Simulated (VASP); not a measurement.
## W under biaxial strain in the (110) plane

How do stress and energy of W follow biaxial strain in the (110) plane?

Calculated with VASP 6.6.1; PBEsol; plane waves and PAW (W_sv), in the first sound run; inputs show where later runs differ.

## 1. The starting structure

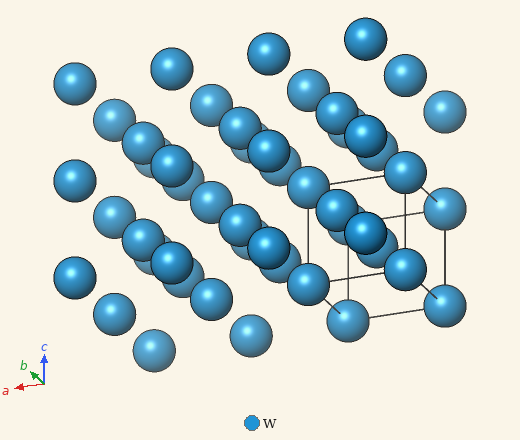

The cell as given, from a free direction (tungsten blue). 3×2×2 cells are drawn. This picture shows the conventional cell, with its axes. Some periodic images of atoms are drawn too.

## 2. Relax the crystal, PBEsol

The series starts from the cell that this level prefers, so that zero strain is near zero stress.

Level: PBEsol; plane waves and PAW (W_sv).

File INCAR:

```
SYSTEM = W
PREC = Accurate
ENCUT = 450
EDIFF = 1E-07
NELM = 120
ISMEAR = 1
SIGMA = 0.15
LREAL = .FALSE.
ALGO = Normal
GGA = PS
NBANDS = 13
LASPH = .TRUE.
LORBIT = 11
LWAVE = .FALSE.
LCHARG = .FALSE.
KPAR = 8
IBRION = 2
NSW = 40
ISIF = 3
EDIFFG = -0.005
POTIM = 0.4
```

File POSCAR:

```
W
1.0
   -1.5800000000      1.5800000000      1.5800000000
    1.5800000000     -1.5800000000      1.5800000000
    1.5800000000      1.5800000000     -1.5800000000
W
1
Direct
    0.0000000000      0.0000000000      0.0000000000
```

File KPOINTS:

```
Automatic mesh
0
Gamma
26 26 26
0 0 0
```

The projector-augmented-wave data sets are W_sv (PBE family, release 64).

Command:

```console
mpirun -np 8 vasp_std
```

The program printed:

```text
[banner, memory and clock lines left out]
running    8 mpi-ranks, on    1 nodes
[...]
|                                                                             |
|           W    W    AA    RRRRR   N    N  II  N    N   GGGG   !!!           |
|           W    W   A  A   R    R  NN   N  II  NN   N  G    G  !!!           |
|           W    W  A    A  R    R  N N  N  II  N N  N  G       !!!           |
|           W WW W  AAAAAA  RRRRR   N  N N  II  N  N N  G  GGG   !            |
|           WW  WW  A    A  R   R   N   NN  II  N   NN  G    G                |
|           W    W  A    A  R    R  N    N  II  N    N   GGGG   !!!           |
|                                                                             |
|     For optimal performance we recommend to set                             |
|       NCORE = 2 up to number-of-cores-per-socket                            |
|     NCORE specifies how many cores store one orbital (NPAR=cpu/NCORE).      |
|     This setting can greatly improve the performance of VASP for DFT.       |
[...]
DAV:   5    -0.138036781984E+02    0.55676E-05   -0.15802E-05 15231   0.515E-02    0.187E-03
DAV:   6    -0.138036780657E+02    0.13272E-06   -0.27558E-07 13389   0.625E-03    0.790E-04
DAV:   7    -0.138036781079E+02   -0.42240E-07   -0.60559E-09  7418   0.104E-03
   2 F= -.13803678E+02 E0= -.13803709E+02  d E =0.143673E-02
 trial-energy change:    0.001437  1 .order    0.001459   -0.001694    0.004612
 step:   0.2729(harm=  0.2686)  dis= 0.00000  next Energy=   -13.805346 (dE=-0.232E-03)
[...]
N       E                     dE             d eps       ncg     rms          rms(c)
DAV:   1    -0.138191133169E+02   -0.15435E-01   -0.26267E-01 13556   0.773E+00    0.155E+00
DAV:   2    -0.138073344512E+02    0.11779E-01   -0.13320E-02 13461   0.153E+00    0.361E-01
DAV:   3    -0.138053362618E+02    0.19982E-02   -0.39753E-03 14106   0.831E-01    0.266E-01
DAV:   4    -0.138053502180E+02   -0.13956E-04   -0.14953E-04 13926   0.143E-01    0.425E-02
DAV:   5    -0.138053475966E+02    0.26214E-05   -0.74631E-06 15031   0.347E-02    0.133E-03
DAV:   6    -0.138053476740E+02   -0.77406E-07   -0.11257E-07 10648   0.407E-03
   3 F= -.13805348E+02 E0= -.13805365E+02  d E =-.232839E-03
[...]
reached required accuracy - stopping structural energy minimisation
```

Run time: 11 s. Hardware: 8 MPI ranks of Intel Xeon 6975P-C (Granite Rapids), shared host; peak memory 1.5 GiB; 81 s of CPU time.

The logs omit lines about the potential files and the build; timing stands in the text.

OUTCAR, selected parts (step 2):

```text
  Total        0.0007943      0.0007943      0.0007943     -0.0000000      0.0000000     -0.0000000
  in kB        0.0809650      0.0809650      0.0809650     -0.0000000      0.0000000     -0.0000000
  external PRESSURE =       0.0809650 kB  Pullay stress =       0.0000000 kB

 POSITION                                       TOTAL-FORCE (eV/Angst)
 -----------------------------------------------------------------------------------
      0.00000      0.00000      0.00000        -0.000000      0.000000     -0.000000
 -----------------------------------------------------------------------------------
    total drift:                                0.000000     -0.000000     -0.000000

  FREE ENERGIE OF THE ION-ELECTRON SYSTEM (eV)
  ---------------------------------------------------
  free  energy   TOTEN  =       -13.8053476740 eV

  energy  without entropy=      -13.8053981924  energy(sigma->0) =      -13.80536451

 reached required accuracy - stopping structural energy minimisation

[... 3 further parts left out ...]
[key lines of the parts left out:]
E-fermi :  11.4150
```

This run gave:

```
energy(sigma→0) of the program : -13.8054 eV
stress, compression positive   : 0.01 along [110], 0.01 across it (mean), GPa
volume                         : 15.717 Å³
ionic steps                    : 3
```

## 3. Strain along the normal, PBEsol

One member in full: the plane is strained by -2 %, and the strain along the normal is moved by secant steps until the normal stress is under 0.012 GPa or five steps are spent; the atoms relax at each step.

This step took 4 runs, each at a new trial strain with the atoms of the one before; the last is shown.

Level: PBEsol; plane waves and PAW (W_sv).

Changes to INCAR since step 2:

```diff
@@ -15,7 +15,7 @@
 LCHARG = .FALSE.
-KPAR = 8
-IBRION = 2
-NSW = 40
-ISIF = 3
-EDIFFG = -0.005
-POTIM = 0.4
+KPAR = 2
+IBRION = 1
+NSW = 25
+ISIF = 2
+EDIFFG = -0.004
+POTIM = 0.3
```

File POSCAR:

```
W
1.0
   -1.5464279210      1.5464279210      1.5464279210
    1.5464279210     -1.5464279210      1.5464279210
    1.6042412070      1.6042412070     -1.5464279210
W
1
Direct
    0.0000000000      0.0000000000      0.0000000000
```

KPOINTS is that of step 2.

Command:

```console
mpirun -np 2 vasp_std
```

The program printed:

```text
[banner, memory and clock lines left out]
running    2 mpi-ranks, on    1 nodes
[...]
[... a notice as in an earlier step ...]

 LDA part: xc-table for (Slater+PW92), standard interpolation
 POSCAR, INCAR and KPOINTS ok, starting setup
[...]
entering main loop
       N       E                     dE             d eps       ncg     rms          rms(c)
DAV:   1     0.765633783070E+02    0.76563E+02   -0.68515E+03 64917   0.112E+03
DAV:   2    -0.129905876829E+02   -0.89554E+02   -0.86036E+02 71801   0.296E+02
DAV:   3    -0.144398441031E+02   -0.14493E+01   -0.14451E+01 70756   0.371E+01
DAV:   4    -0.144451270849E+02   -0.52830E-02   -0.52829E-02 71331   0.247E+00
[...]
DAV:   9    -0.137808640081E+02    0.51864E-04   -0.79714E-05 75530   0.105E-01    0.427E-02
DAV:  10    -0.137808621720E+02    0.18361E-05   -0.11272E-05 70401   0.455E-02    0.236E-03
DAV:  11    -0.137808622599E+02   -0.87855E-07   -0.26015E-07 65118   0.583E-03
   1 F= -.13780862E+02 E0= -.13780879E+02  d E =-.137809E+02
 BRION: g(F)=  0.146E-61 g(S)=  0.000E+00
 reached required accuracy - stopping structural energy minimisation
```

Wall time 58 s (2 MPI ranks); peak memory 0.89 GiB.

OUTCAR, selected parts (step 3):

```text
  Total        0.6052586      0.6052586      1.2441030     -0.6052443      0.0000000      0.0000000
  in kB       63.1920619     63.1920619    129.8906569    -63.1905720      0.0000000      0.0000000
  external PRESSURE =      85.4249269 kB  Pullay stress =       0.0000000 kB

 POSITION                                       TOTAL-FORCE (eV/Angst)
 -----------------------------------------------------------------------------------
      0.00000      0.00000      0.00000         0.000000      0.000000      0.000000
 -----------------------------------------------------------------------------------
    total drift:                                0.000000     -0.000000      0.000000

  FREE ENERGIE OF THE ION-ELECTRON SYSTEM (eV)
  ---------------------------------------------------
  free  energy   TOTEN  =       -13.7808622599 eV

  energy  without entropy=      -13.7809135787  energy(sigma->0) =      -13.78087937

[... 1 part as in an earlier step ...]

[... 3 further parts left out ...]
[key lines of the parts left out:]
E-fermi :  11.7662
```

This run gave:

- energy(sigma→0) of the program: -13.7809 eV
- stress, compression positive: 0.00 along [110], 12.81 across it (mean), GPa
- ionic steps: 1

## 4. The table

The other members went through these steps as far as the tables show, with the same cutoff and, step by step, the same mesh; 25 runs are not shown. The session took 0.94 core hours (wall time by ranks) on a shared machine.

```
in-plane strain (%)  strain along the normal (%)  in-plane stress, tension positive (GPa)  energy above the unstrained row (meV/atom)
             -2.000                        1.664                                  -12.814                                      24.451
             -1.500                        1.244                                   -9.388                                      13.544
             -1.000                        0.828                                   -6.085                                       5.927
             -0.500                        0.414                                   -2.950                                       1.474
                  0                        0.000                                   -0.002                                       0.000
              0.500                       -0.410                                        ?                                           ?
              1.000                       -0.816                                    5.406                                       5.284
              1.500                       -1.221                                    7.887                                      11.779
              2.000                       -1.634                                   10.197                                      20.643
```

## 5. Stress from the known rows

A least-squares parabola through the 8 rows shown, with e the strain in %: stress = − 0.3271 e² + 5.753 e − 0.005841 (GPa), r.m.s. residual 0.0097 GPa.

For the withheld row, e = 0.5, the fit gives 2.789 GPa.

## 6. Checking the prediction

The calculation gives 2.776 GPa, so the prediction is 0.013 GPa too high, within twice the residual of the fit.

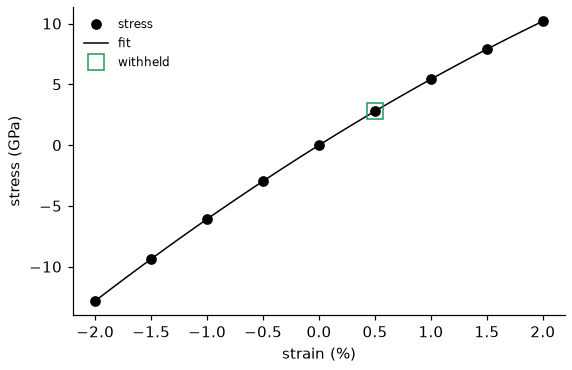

The rows, the fit and the withheld row.

Slopes at zero strain, from cubics through all rows: strain ratio -0.821, stress over strain 575 GPa.

## 7. Outcome

* error of the predicted stress: 0.013 GPa
* ratio of normal to in-plane strain: -0.821
* biaxial modulus: 575 GPa

In words: As a check, the curvature of the energy gives 572 GPa for the same modulus (energy per volume = M × strain²), 0 % from the slope of the stress. These are static values: temperature and zero-point motion are left out. In a metal the slopes also depend on mesh and smearing, which were held through the series.

[Lines on the potential files, build, host, timing and source positions are cut from VASP's logs without a mark.]

[Logs are printed without paths, hosts, clocks, repeated set-up lines and the standing remarks that a program may print on its own settings, such as how far it seeks lower states.]

[Hosts, paths, dates, database ids (printed as entryN), source tags and the programs' standing remarks are cut or masked in the printed files.]

[In band tables of VASP the shares of atoms and orbitals are scaled to a sum of 1 inside the atoms' spheres.]
